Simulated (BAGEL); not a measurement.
**doublet CuSH+: a chain of runs**

Aim: a series of 9 runs (ROHF/STO-3G, HF/3-21G, ROHF/3-21G, HF/6-31G, ROHF/6-31G, HF/6-31G*, ROHF/6-31G*, HF/6-31G**, and more) of CuHS. 

Program for the calculation: BAGEL 1.2.2.

3 further runs of the same task are left out: 3 set aside as unsound or not needed.

### 1 The structure to begin with

CuSH+ has 3 atoms, charge +1, and is taken as a doublet. As SMILES of the parent species, `[SH][Cu]`. The shape is that of a PBE0-D4/def2-TZVP optimisation. That shape belongs to the parent species and isn't relaxed for this state.

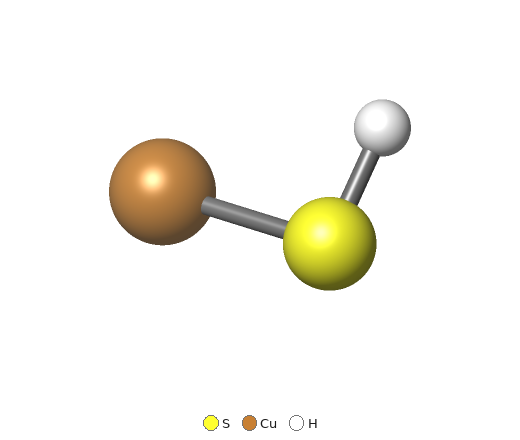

Viewed from a chosen angle; sulfur yellow, copper orange, hydrogen white.

### 2 The energy at ROHF/STO-3G (density fitting with qzvpp-jkfit, property ionisation energy) (run 1)

input.json

```json
{ "bagel": [

{
  "title": "molecule",
  "basis": "sto-3g",
  "df_basis": "qzvpp-jkfit",
  "angstrom": true,
  "geometry": [
    { "atom": "S", "xyz": [      -0.511900,       0.570500,      -0.230300 ] },
    { "atom": "Cu", "xyz": [       1.309500,       0.076500,       0.729600 ] },
    { "atom": "H", "xyz": [      -0.808400,      -0.711800,      -0.512600 ] }
  ]
},

{ "title": "rohf", "charge": 1, "nopen": 1 },

{ "title": "print", "file": "orbitals.molden", "orbitals": true }

]}
```

Run with:

```console
$ BAGEL_NUM_THREADS=1 BAGEL input.json > input.out
```

Log:

```text
* using 1 threads per process

  ===============================================================
  ===============================================================

  *** Geometry ***

  { "atom" : "S", "xyz" : [     -0.967351,      1.078089,     -0.435204 ] },
  { "atom" : "Cu", "xyz" : [      2.474596,      0.144564,      1.378744 ] },
  { "atom" : "H", "xyz" : [     -1.527655,     -1.345107,     -0.968674 ] },

  Number of auxiliary basis functions:      410

  Since a DF basis is specified, we compute 2- and 3-index integrals:
    o Being stored without compression. Storage requirement is 0.003 GB

  Number of basis functions:       28
  Number of electrons      :       46

    * METHOD: MOLECULE                             0.11

  *** Open-shell HF ***

  === Nuclear Repulsion ===
   128.2088743662

      * DIIS with orbital gradients will be used.

  === ROHF iteration (sto-3g) ===
      0      -2002.36970433          0.29980398           0.03
      1      -2004.94941589          0.20924248           0.03
      2      -1988.97198585          0.14640104           0.03
      3      -2006.45309997          0.21302188           0.03
      4      -2006.52686967          0.21647490           0.03
      5      -2006.51888036          0.21671965           0.03
      6      -2007.90364094          0.18063654           0.03
      7      -2008.50186033          0.16473674           0.03
      8      -1989.06860010          0.13541460           0.03
      9      -2008.60882336          0.16010858           0.03
[... 86 lines of this table left out ...]
     96      -2011.43391355          0.08906235           0.03
     97      -2011.52893320          0.08397070           0.03
     98      -1989.52549488          0.14887781           0.03
     99      -2011.57348224          0.08103441           0.03
    * Max iteration reached in SCF.

    * S^2 (ROHF) is 0.7803

    * Permanent dipole moment:
           (    5.293186,    -0.682855,     2.675250) a.u.

    * METHOD: ROHF                                 3.06

    * METHOD: PRINT                                0.00

  ===============================================================
```

Wall time 3.3 s (1 thread of Arm Neoverse V1, shared host); peak memory 0.088 GiB.

The iterations ended before the threshold was met.

### 3 Singlet neutral CuSH: the energy at HF/3-21G (density fitting with tzvpp-jkfit, property ionisation energy) (run 2)

hf.json

```json
{ "bagel" : [

{
  "title" : "molecule",
  "basis" : "3-21g.json",
  "df_basis" : "tzvpp-jkfit",
  "angstrom" : true,
  "geometry" : [
    { "atom" : "S", "xyz" : [   -0.511900,    0.570500,   -0.230300 ] },
    { "atom" : "Cu", "xyz" : [    1.309500,    0.076500,    0.729600 ] },
    { "atom" : "H", "xyz" : [   -0.808400,   -0.711800,   -0.512600 ] }
  ]
},
{ "title" : "hf" },
{ "title" : "print", "file" : "orbitals.molden", "orbitals" : true }

]}
```

The basis set 3-21G is read from a file made from the Basis Set Exchange's data (not shown).

Run with:

```console
$ BAGEL_NUM_THREADS=1 BAGEL hf.json > hf.out
```

Log:

```text
* using 1 threads per process

  ===============================================================
  ===============================================================

  *** Geometry ***

  { "atom" : "S", "xyz" : [     -0.967351,      1.078089,     -0.435204 ] },
  { "atom" : "Cu", "xyz" : [      2.474596,      0.144564,      1.378744 ] },
  { "atom" : "H", "xyz" : [     -1.527655,     -1.345107,     -0.968674 ] },

  Number of auxiliary basis functions:      410

  Since a DF basis is specified, we compute 2- and 3-index integrals:
    o Being stored without compression. Storage requirement is 0.006 GB

  Number of basis functions:       42
  Number of electrons      :       46

    * METHOD: MOLECULE                             0.11

  *** RHF ***

  === Nuclear Repulsion ===
   128.2088743662

      * DIIS with orbital gradients will be used.

  === RHF iteration (3-21g.json) ===
      0      -2026.55601846          0.04900501           0.02
      1      -2023.66495042          0.15397514           0.02
      2      -2026.78677600          0.01044892           0.02
      3      -2026.81942635          0.00296201           0.02
      4      -2026.82558034          0.00237266           0.02
      5      -2026.83225756          0.00224179           0.02
      6      -2026.83785503          0.00185755           0.02
      7      -2026.84012448          0.00083090           0.02
      8      -2026.84029841          0.00026385           0.02
      9      -2026.84030431          0.00007823           0.02
     10      -2026.84030579          0.00004282           0.02
     11      -2026.84030674          0.00001869           0.02
     12      -2026.84030710          0.00001459           0.02
     13      -2026.84030778          0.00000873           0.02
     14      -2026.84030808          0.00000300           0.02
     15      -2026.84030810          0.00000159           0.02
     16      -2026.84030810          0.00000131           0.02
     17      -2026.84030811          0.00000074           0.02
     18      -2026.84030811          0.00000084           0.02
     19      -2026.84030811          0.00000022           0.02
     20      -2026.84030811          0.00000017           0.02
     21      -2026.84030811          0.00000015           0.02
     22      -2026.84030811          0.00000013           0.02
     23      -2026.84030811          0.00000008           0.02
     24      -2026.84030811          0.00000007           0.02
     25      -2026.84030811          0.00000002           0.02
     26      -2026.84030811          0.00000000           0.02
    * SCF iteration converged.

    * Permanent dipole moment:
           (   -1.975004,     0.920984,    -1.005212) a.u.

    * METHOD: HF                                   0.73

    * METHOD: PRINT                                0.01

  ===============================================================
```

Run time: 0.99 s. Hardware: 1 thread of Arm Neoverse V1, shared host; peak memory 0.088 GiB.

Run 3 isn't shown in full; the table further down has it.

### 4 Singlet neutral CuSH: a single-point energy at HF/6-31G (density fitting with qzvpp-jkfit, property ionisation energy) (run 4)

job.json

```json
{ "bagel": [

{
  "title": "molecule",
  "basis": "6-31g",
  "df_basis": "qzvpp-jkfit",
  "angstrom": true,
  "geometry": [
    { "atom": "S", "xyz": [      -0.511900,       0.570500,      -0.230300 ] },
    { "atom": "Cu", "xyz": [       1.309500,       0.076500,       0.729600 ] },
    { "atom": "H", "xyz": [      -0.808400,      -0.711800,      -0.512600 ] }
  ]
},

{
  "title": "hf",
  "charge": 0
},

{
  "title": "print",
  "file": "orbitals.molden",
  "orbitals": true
}

]}
```

Run with:

```console
$ BAGEL_NUM_THREADS=1 BAGEL job.json > job.out
```

Log:

```text
* using 1 threads per process

  ===============================================================
  ===============================================================

  *** Geometry ***

  { "atom" : "S", "xyz" : [     -0.967351,      1.078089,     -0.435204 ] },
  { "atom" : "Cu", "xyz" : [      2.474596,      0.144564,      1.378744 ] },
  { "atom" : "H", "xyz" : [     -1.527655,     -1.345107,     -0.968674 ] },

  Number of auxiliary basis functions:      410

  Since a DF basis is specified, we compute 2- and 3-index integrals:
    o Being stored without compression. Storage requirement is 0.006 GB

  Number of basis functions:       42
  Number of electrons      :       46

    * METHOD: MOLECULE                             0.15

  *** RHF ***

  === Nuclear Repulsion ===
   128.2088743662

      * DIIS with orbital gradients will be used.

  === RHF iteration (6-31g) ===
      0      -2036.32574716          0.05467333           0.02
      1      -2036.06861672          0.07508888           0.02
      2      -2036.67947712          0.00410820           0.02
      3      -2036.68388556          0.00103405           0.02
      4      -2036.68461905          0.00047968           0.02
      5      -2036.68481516          0.00011973           0.02
      6      -2036.68482888          0.00006354           0.02
      7      -2036.68483384          0.00003479           0.02
      8      -2036.68483571          0.00001605           0.02
      9      -2036.68483593          0.00000741           0.02
     10      -2036.68483594          0.00000214           0.02
     11      -2036.68483595          0.00000078           0.02
     12      -2036.68483595          0.00000028           0.02
     13      -2036.68483595          0.00000014           0.02
     14      -2036.68483595          0.00000009           0.02
     15      -2036.68483595          0.00000005           0.02
     16      -2036.68483595          0.00000002           0.02
     17      -2036.68483595          0.00000001           0.02
    * SCF iteration converged.

    * Permanent dipole moment:
           (   -2.194452,     0.980086,    -1.120902) a.u.

    * METHOD: HF                                   0.54

    * METHOD: PRINT                                0.01

  ===============================================================
```

Run time: 0.83 s. Hardware: 1 thread of Arm Neoverse V1, shared host; peak memory 0.088 GiB.

Runs 5 to 8 aren't shown in full; the table further down has their settings and results.

### 5 The energy at ROHF/6-31G(d,p) (density fitting with qzvpp-jkfit, spherical functions, property ionisation energy) (run 9)

input.json

```json
{ "bagel": [

{
  "title": "molecule",
  "basis": "6-31gss.json",
  "df_basis": "qzvpp-jkfit",
  "angstrom": true,
  "geometry": [
    { "atom": "S", "xyz": [   -0.511900,    0.570500,   -0.230300 ] },
    { "atom": "Cu", "xyz": [    1.309500,    0.076500,    0.729600 ] },
    { "atom": "H", "xyz": [   -0.808400,   -0.711800,   -0.512600 ] }
  ]
},
{
  "title": "rohf",
  "charge": 1,
  "nopen": 1
},
{
  "title": "print",
  "file": "orbitals.molden",
  "orbitals": true
}

]}
```

The basis set 6-31G** is read from a file made from the Basis Set Exchange's data (not shown).

Run with:

```console
$ BAGEL_NUM_THREADS=1 BAGEL input.json > input.out
```

Log:

```text
* using 1 threads per process

  ===============================================================
  ===============================================================

  *** Geometry ***

  { "atom" : "S", "xyz" : [     -0.967351,      1.078089,     -0.435204 ] },
  { "atom" : "Cu", "xyz" : [      2.474596,      0.144564,      1.378744 ] },
  { "atom" : "H", "xyz" : [     -1.527655,     -1.345107,     -0.968674 ] },

  Number of auxiliary basis functions:      410

  Since a DF basis is specified, we compute 2- and 3-index integrals:
    o Being stored without compression. Storage requirement is 0.011 GB

  Number of basis functions:       57
  Number of electrons      :       46

    * METHOD: MOLECULE                             0.17

  *** Open-shell HF ***

  === Nuclear Repulsion ===
   128.2088743662

      * DIIS with orbital gradients will be used.

  === ROHF iteration (6-31gss.json) ===
      0      -2036.03526757          0.08476134           0.06
      1      -2035.23283380          0.14982860           0.06
      2      -2034.98297516          0.15495174           0.06
      3      -2036.42799751          0.00643806           0.06
      4      -2036.43324138          0.00289601           0.06
      5      -2036.43491816          0.00141345           0.06
      6      -2036.43583295          0.00137900           0.06
      7      -2036.43671770          0.00189666           0.06
      8      -2036.43494049          0.00046796           0.06
      9      -2036.43497899          0.00040062           0.06
[... 17 lines of this table left out ...]
     27      -2036.43498499          0.00000004           0.06
     28      -2036.43498499          0.00000002           0.07
     29      -2036.43498499          0.00000002           0.07
     30      -2036.43498499          0.00000001           0.06
    * SCF iteration converged.

    * S^2 (ROHF) is 0.7500

    * Permanent dipole moment:
           (   -1.353360,     0.773973,    -0.675601) a.u.

    * METHOD: ROHF                                 2.08

    * METHOD: PRINT                                0.01

  ===============================================================
```

It took 2.4 s on 1 thread of Arm Neoverse V1, shared host; peak memory 0.088 GiB.

### 6 All runs side by side

| run | level | integral approximation | partner | energy (Eh) | wall time |
| --- | --- | --- | --- | --- | --- |
| 1 | ROHF/STO-3G (density fitting with qzvpp-jkfit, property ionisation energy) | qzvpp-jkfit | cation | not converged | 3.3 s |
| 2 | HF/3-21G (density fitting with tzvpp-jkfit, property ionisation energy) | tzvpp-jkfit | base | -2026.840308 | 0.99 s |
| 3 | ROHF/3-21G (density fitting with tzvpp-jkfit, property ionisation energy) | tzvpp-jkfit | cation | -2026.676640 | 4.2 s |
| 4 | HF/6-31G (density fitting with qzvpp-jkfit, property ionisation energy) | qzvpp-jkfit | base | -2036.684836 | 0.83 s |
| 5 | ROHF/6-31G (density fitting with qzvpp-jkfit, property ionisation energy) | qzvpp-jkfit | cation | -2036.394833 | 2 s |
| 6 | HF/6-31G* (density fitting with qzvpp-jkfit, spherical functions, property ionisation energy) | qzvpp-jkfit | base | -2036.715424 | 1.1 s |
| 7 | ROHF/6-31G* (density fitting with qzvpp-jkfit, spherical functions, property ionisation energy) | qzvpp-jkfit | cation | -2036.430640 | 2.5 s |
| 8 | HF/6-31G** (density fitting with qzvpp-jkfit, spherical functions, property ionisation energy) | qzvpp-jkfit | base | -2036.719731 | 1.1 s |
| 9 | ROHF/6-31G** (density fitting with qzvpp-jkfit, spherical functions, property ionisation energy) | qzvpp-jkfit | cation | -2036.434985 | 2.4 s |

### 7 Outcome

| quantity | value |
| --- | --- |
| run 9, ROHF/6-31G**: total energy | -2036.43498 Eh |
| run 9, ROHF/6-31G**: ⟨S²⟩ | 0.750 |
| vertical ionisation energy (to the doublet cation), in doubt, HF/3-21G | 4.454 eV |
| vertical ionisation energy (to the doublet cation), HF/6-31G | 7.891 eV |
| vertical ionisation energy (to the doublet cation), HF/6-31G* | 7.749 eV |
| vertical ionisation energy (to the doublet cation), HF/6-31G** | 7.748 eV |

At HF/3-21G: removing an electron at fixed nuclei costs 4.45 eV (103 kcal/mol). −ε(HOMO) before ionisation, 9.12 eV, is 4.67 eV above this ionisation energy. This value lies far from the orbital energy or is too small for a neutral ground state: the hole may sit in another orbital, or the first species is not in its lowest state. At HF/6-31G: the vertical ionisation energy comes to 7.89 eV (182 kcal/mol). The negative HOMO energy of the first species, 8.62 eV, lies 0.73 eV above that difference. At HF/6-31G*: removing an electron at fixed nuclei costs 7.75 eV (748 kJ/mol). All runs together took 18 s, the longest 4.2 s. 1 of the 9 runs did not end normally.
